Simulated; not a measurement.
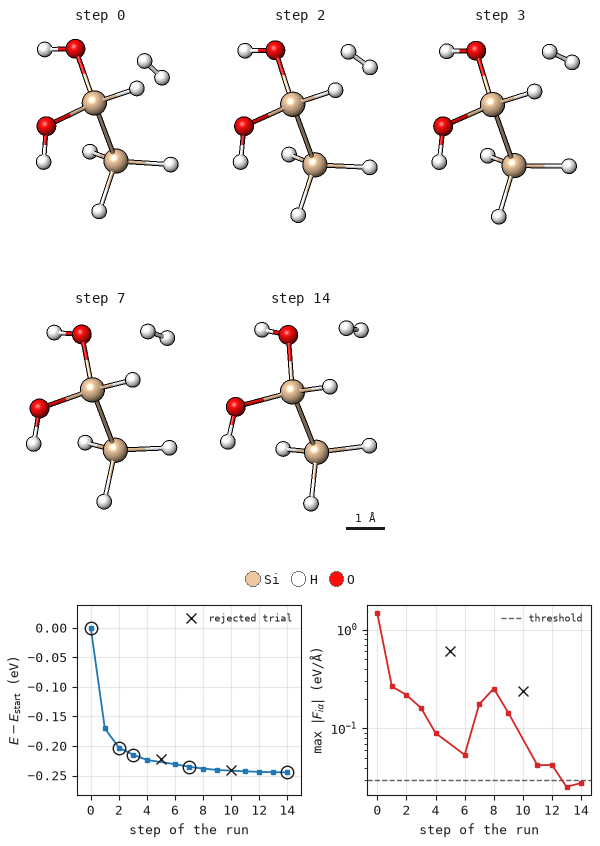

Frames of a relaxation of Si$_{2}$H$_{8}$O$_{2}$, marked on the history of the run. Style: ball-and-stick. Shown from a free direction.

The run was meant to prepare an end point of a later path (reaction) calculation, from a guessed geometry; whether the relaxed structure still is that end point isn't judged here.

These are results of RKS B3LYP-D4/def2-SVP, not measurements. Settings: no spin polarisation; force threshold 0.03 eV/Å; at most 50 steps.

### Describe the path.

The largest move after the best rigid fit is that of an H atom, 1.10 Å. By element the largest moves are H 1.10 Å, O 0.39 Å, Si 0.26 Å. Among the contacts that change: Si–Si 2.262 → 2.363 Å, H–H 0.718 → 0.763 Å. Bond angles that change, for instance: Si–Si–O 114.4° → 112.0°, Si–Si–H 114.2° → 112.1°. Among other motions, groups turn about Si–Si by about 30°. After 12 accepted moves (14 points after the start) the energy has fallen by 0.245 eV. Largest force component: 1.5 eV/Å at the start, 0.028 eV/Å at the end. The line search rejected the trial steps at points 5, 10 of the run, counted from 0. From step 0 to 2: an H atom moves most (0.39 Å), energy −0.203 eV. From step 2 to 3: an H atom moves most (0.20 Å), energy −0.012 eV. From step 3 to 7: an H atom moves most (0.31 Å), energy −0.021 eV. From step 7 to 14: an H atom moves most (0.33 Å), energy −0.009 eV.

```json
{"step": "0", "E − E(0), eV": "0.0000", "largest force component, eV/Å": "1.4565", "note": ""}
{"step": "1", "E − E(0), eV": "-0.1703", "largest force component, eV/Å": "0.2652", "note": ""}
{"step": "2", "E − E(0), eV": "-0.2028", "largest force component, eV/Å": "0.2178", "note": ""}
{"step": "3", "E − E(0), eV": "-0.2146", "largest force component, eV/Å": "0.1608", "note": ""}
{"step": "4", "E − E(0), eV": "-0.2237", "largest force component, eV/Å": "0.0895", "note": ""}
{"step": "5", "E − E(0), eV": "-0.2212", "largest force component, eV/Å": "0.6105", "note": "rejected"}
{"step": "6", "E − E(0), eV": "-0.2308", "largest force component, eV/Å": "0.0539", "note": ""}
{"step": "7", "E − E(0), eV": "-0.2353", "largest force component, eV/Å": "0.1752", "note": ""}
{"step": "8", "E − E(0), eV": "-0.2382", "largest force component, eV/Å": "0.2527", "note": ""}
{"step": "9", "E − E(0), eV": "-0.2406", "largest force component, eV/Å": "0.1437", "note": ""}
{"step": "10", "E − E(0), eV": "-0.2404", "largest force component, eV/Å": "0.2366", "note": "rejected"}
{"step": "11", "E − E(0), eV": "-0.2429", "largest force component, eV/Å": "0.0423", "note": ""}
{"step": "12", "E − E(0), eV": "-0.2438", "largest force component, eV/Å": "0.0425", "note": ""}
{"step": "13", "E − E(0), eV": "-0.2444", "largest force component, eV/Å": "0.0256", "note": ""}
{"step": "14", "E − E(0), eV": "-0.2446", "largest force component, eV/Å": "0.0279", "note": ""}
```

Limits of the set-up: the start holds two separate molecules, 2.3 Å apart at their closest, whose relative position is a soft coordinate.

Cost: the B3LYP-D4/def2-SVP relaxation behind this (12 atoms in its input) took 29 s (wall time) on 2 threads of Arm Neoverse V2, with a peak memory of 0.22 GiB. The command was `dft run input.yaml --threads 2 --pin off --max-ram 3072MiB --backend cpu --events-out ev --progress --plain --runs-dir out`. The host was shared, so the time is rough. The program was a development build.
